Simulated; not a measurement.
**C2H2AlFMg (SMILES [F][AlH][C]#[C][MgH]): density, localisation and related maps**

```json
{"atom": "C", "x (Å)": "-1.1627", "y (Å)": "-0.6002", "z (Å)": "-0.8205"}
{"atom": "C", "x (Å)": "-0.6089", "y (Å)": "-1.0811", "z (Å)": "0.1732"}
{"atom": "Al", "x (Å)": "-1.9831", "y (Å)": "0.1807", "z (Å)": "-2.3386"}
{"atom": "F", "x (Å)": "-3.1500", "y (Å)": "-0.6819", "z (Å)": "-3.1428"}
{"atom": "Mg", "x (Å)": "0.2863", "y (Å)": "-1.9011", "z (Å)": "1.8097"}
{"atom": "H", "x (Å)": "-1.6322", "y (Å)": "1.6109", "z (Å)": "-2.9004"}
{"atom": "H", "x (Å)": "1.0361", "y (Å)": "-2.5803", "z (Å)": "3.1756"}
```

Geometry: B3LYP/6-31G*.

These are results of isolated molecule in a Gaussian basis; Kohn-Sham density functional theory, functional PBE0, not measurements.

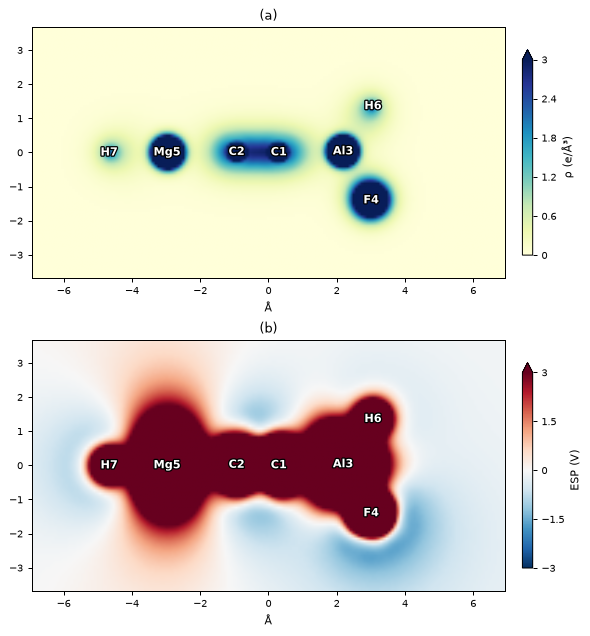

Figure 1. (a) total electron density; (b) molecular electrostatic potential on the molecular plane.

Question: Interpret the plot.

Answer: Atoms in the plane: C, Al, F, Mg and H.
C–C (1.24 Å): the density is about 2.8 e/Å³ at the midpoint.
Al–F (1.66 Å): ρ is about 0.9 e/Å³ halfway.
C–Al (1.89 Å): the density is about 0.75 e/Å³ at the midpoint.
C–Mg (2.04 Å): ρ is about 0.51 e/Å³ halfway.
Al–H (1.58 Å): the density is about 0.57 e/Å³ at the midpoint.
In this plane, outside the dense part of the molecule, the potential is most negative (−1.6 V) near F4.

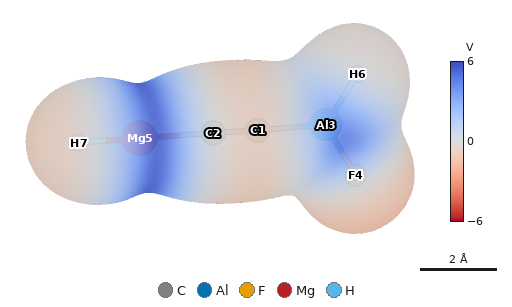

Figure 2. The electrostatic potential painted on the density surface at 0.002 e/bohr³, seen at a tilt; the colour scale runs from red (negative) to blue (positive).

Question: Describe the electrostatic potential map.

Answer: The most negative region (about −1.4 V) lies over F4, the most positive (about +5.1 V) over Mg5.

Question: How polar is the molecule by this calculation?

Answer: Its dipole moment is 2.24 D.

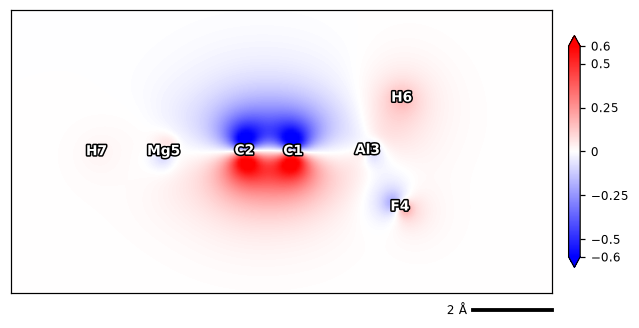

Figure 3. The HOMO on the molecular plane (values in Å⁻³ᐟ²; the overall sign is arbitrary).

Question: Describe this orbital and give its energy.

Answer: Its weight (Hirshfeld) is mainly on C2 (about 45 %) and C1 (about 45 %); it is symmetric in the molecular plane (an in-plane orbital: σ, lone-pair or in-plane π type). Its energy is −7.86 eV.

The run behind this (7 atoms in its input) needed 16 s of wall time on one thread of AMD EPYC (Zen 3). The command was `dft run input.yaml --threads 1 --pin off --max-ram 2610MiB --events-out events.jsonl --progress --plain --runs-dir runs`. The host was shared, and the program was a development build.
